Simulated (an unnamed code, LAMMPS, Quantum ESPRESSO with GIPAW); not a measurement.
# Si5Al4Li14O23: predicting 17O and 29Si parameters site by site

The model is an aluminosilicate glass of 46 atoms, Si5Al4Li14O23, relaxed by DFT.

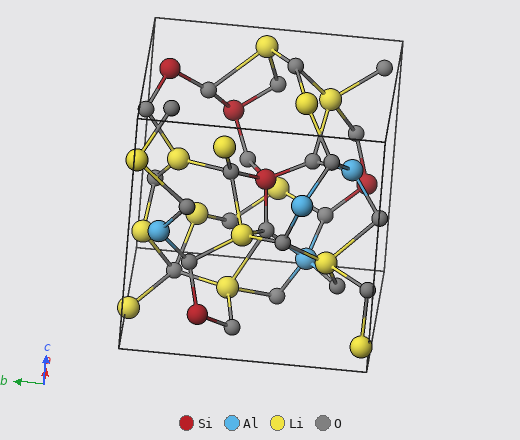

The relaxed model (silicon red, aluminium blue, lithium yellow, oxygen grey). Some periodic images of atoms are drawn too.

```
atom       surroundings          further  mean bond (Å)  bridge angle (°)
 Si1                 Q3        next 3 Al          1.651               127
 Si2                 Q2  next 1 Al, 1 Si          1.650               160
 Si3                 Q4  next 2 Al, 2 Si          1.643               140
 Si4                 Q1        next 1 Al          1.653               125
 Si5                 Q3  next 2 Al, 1 Si          1.651               131
 O24   bridging Al-O-Al        near 2 Li          1.783               115
 O25   bridging Al-O-Si        near 1 Li          1.709               138
 O26   bridging Al-O-Si        near 1 Li          1.722               137
 O27  non-bridging Al-O        near 4 Li          1.762                 -
 O28   bridging Al-O-Si        near 2 Li          1.737               126
 O29   bridging Al-O-Si        near 2 Li          1.728               121
 O30  non-bridging Al-O        near 4 Li          1.738                 -
 O31   bridging Al-O-Al        near 3 Li          1.757               143
 O32   bridging Al-O-Si        near 2 Li          1.735               121
 O33  non-bridging Si-O        near 4 Li          1.620                 -
 O34  non-bridging Al-O        near 3 Li          1.726                 -
 O35   bridging Al-O-Si        near 2 Li          1.708               149
 O36   bridging Si-O-Si        near 2 Li          1.679               130
 O37  non-bridging Si-O        near 3 Li          1.606                 -
 O38  non-bridging Si-O        near 3 Li          1.617                 -
 O39  non-bridging Si-O        near 3 Li          1.642                 -
 O40  non-bridging Si-O        near 4 Li          1.647                 -
 O41  non-bridging Si-O        near 3 Li          1.619                 -
 O42   bridging Al-O-Si        near 2 Li          1.728               124
 O43   bridging Al-O-Si        near 2 Li          1.724               125
 O44  non-bridging Si-O        near 3 Li          1.632                 -
 O45   bridging Al-O-Si        near 2 Li          1.741               157
 O46   bridging Si-O-Si        near 2 Li          1.669               162
```

**Question.** What NMR parameters does DFT with PBE give for these sites (GIPAW shieldings, PAW field gradients)?

Shifts follow from reference lines fitted to measured solids with this functional and these files. 17O: δ = (263.5 − σ) / 1.182, zero at liquid water, fitted to 7 measured sites in Al2O3, Li2SO4·H2O, MgO, Na2Si2O5 and SiO2, with a scatter of 5.0 ppm (standard error over the points kept); 29Si: δ = (307.6 − σ) / 1.246, zero at TMS, fitted to 11 measured sites in Al2Si2O5(OH)4, Al2SiO5, BaSiO3, Li2Si2O5, LiAlSi2O6, Mg3Si4O10(OH)2, Na2Si2O5, SiO2 and SrLi2SiO4 and others, with a scatter of 1.4 ppm (standard error over the points kept). Those crystals were relaxed in atoms and cell by the unnamed code on the PAW set used for this model (soft_1). The σ that goes into the lines is σ_iso plus the shape term of a spherical sample, 7.7 ppm here. The silicon line rests on four-coordinate oxides alone.

σ_iso holds no macroscopic shape term. C_Q is for 17O.

| atom | σ_iso (ppm) | span (ppm) | δ_iso (ppm) | C_Q (MHz) | η_Q |
| --- | --- | --- | --- | --- | --- |
| Si1 | 396.2 | 73.3 | -77.3 | - | - |
| Si2 | 403.2 | 121.7 | -82.9 | - | - |
| Si3 | 413.9 | 44.8 | -91.5 | - | - |
| Si4 | 388.4 | 66.1 | -71.0 | - | - |
| Si5 | 400.8 | 79.5 | -81.0 | - | - |
| O24 | 219.8 | - | 30.5 | -2.15 | 0.62 |
| O25 | 195.3 | - | 51.2 | -4.74 | 0.47 |
| O26 | 193.8 | - | 52.4 | -4.06 | 0.53 |
| O27 | 205.2 | - | 42.8 | -1.94 | 0.61 |
| O28 | 191.3 | - | 54.6 | -3.69 | 0.29 |
| O29 | 183.3 | - | 61.4 | -3.02 | 0.69 |
| O30 | 209.0 | - | 39.5 | -0.83 | 0.55 |
| O31 | 221.4 | - | 29.0 | -2.66 | 0.05 |
| O32 | 197.9 | - | 48.9 | -3.79 | 0.54 |
| O33 | 195.1 | - | 51.3 | -3.14 | 0.31 |
| O34 | 193.5 | - | 52.7 | -1.62 | 0.91 |
| O35 | 210.7 | - | 38.1 | -4.57 | 0.29 |
| O36 | 179.5 | - | 64.6 | -5.16 | 0.61 |
| O37 | 182.2 | - | 62.3 | -3.31 | 0.23 |
| O38 | 194.8 | - | 51.6 | -3.27 | 0.16 |
| O39 | 188.7 | - | 56.7 | -3.20 | 0.18 |
| O40 | 188.3 | - | 57.1 | -3.13 | 0.24 |
| O41 | 194.5 | - | 51.9 | -3.39 | 0.12 |
| O42 | 182.6 | - | 61.9 | -4.34 | 0.21 |
| O43 | 192.8 | - | 53.2 | -3.73 | 0.19 |
| O44 | 187.2 | - | 58.0 | -3.09 | 0.18 |
| O45 | 208.7 | - | 39.8 | -4.60 | 0.16 |
| O46 | 192.1 | - | 53.8 | -6.24 | 0.14 |

Non-bridging oxygens have smaller couplings than bridging ones (mean P_Q 2.7 against 4.2 MHz), as their bonds to the modifiers are more ionic. Al-O-Si bridges have a mean P_Q of 4.2 MHz and Si-O-Si bridges 5.9 MHz, the drop that parts them in ¹⁷O MQMAS. The mean 29Si shift doesn't fall clearly at every step from Q1 to Q4 here (-11.9, +3.8 and -12.4 ppm per bridge), as the usual order would have it; the next neighbours differ from site to site, which moves the shift too. Over the 9 sites of class bridging Al-O-Si, δ_iso falls with the mean bridging angle, by 0.51 ppm for each degree (correlation -0.82). The shares of structural units belong to this one small cell, cooled at 20 K/ps, and are not those of a real glass. Non-bridging oxygen on aluminium is rare in real glasses unless modifiers are in large excess, and a fast quench makes more of it. In tests on four oxide crystals this set-up gave field gradients 4 to 9 % above those of a second PAW code at oxygen, and 6 % below at Al in corundum. The response used a single k-point, (¼, ¼, ¼). In tests on three oxide cells of about 25 atoms that left errors of 1 to 3.5 ppm on Si and Al, under 1 ppm on B, Li and H and 5 to 12 ppm on O (r.m.s., against a shifted 2×2×2 mesh); other nuclei were not tested. Spans missed by up to 10 ppm on Si and Al and by tens of ppm on O, so none are given for anions.

Measured cost of this study's runs, whether or not they are used above (PBE, Li14Al4Si5O23, 46 atoms), on shared hosts:

| program | run | k-mesh | cutoff | hardware | wall time |
| --- | --- | --- | --- | --- | --- |
| unnamed code | SCF and fields at the nuclei | 2×2×2 | 420 eV | 4 threads of Arm Neoverse V2 | 16 s |

Each time is that of one step. Some steps read the files of earlier runs, which need not all be listed here.

[Logs are printed without paths, hosts, clocks, repeated set-up lines and the standing remarks that a program may print on its own settings, such as how far it seeks lower states.]

[Hosts, paths, dates, database ids (printed as entryN), source tags and the programs' standing remarks are cut or masked in the printed files.]

[Where a shifted k mesh is named, it is that of the shielding runs; field gradients and relaxations by the unnamed code can have run on the unshifted mesh.]

[This study's Quantum ESPRESSO runs used a patched development version (8.0dev).]
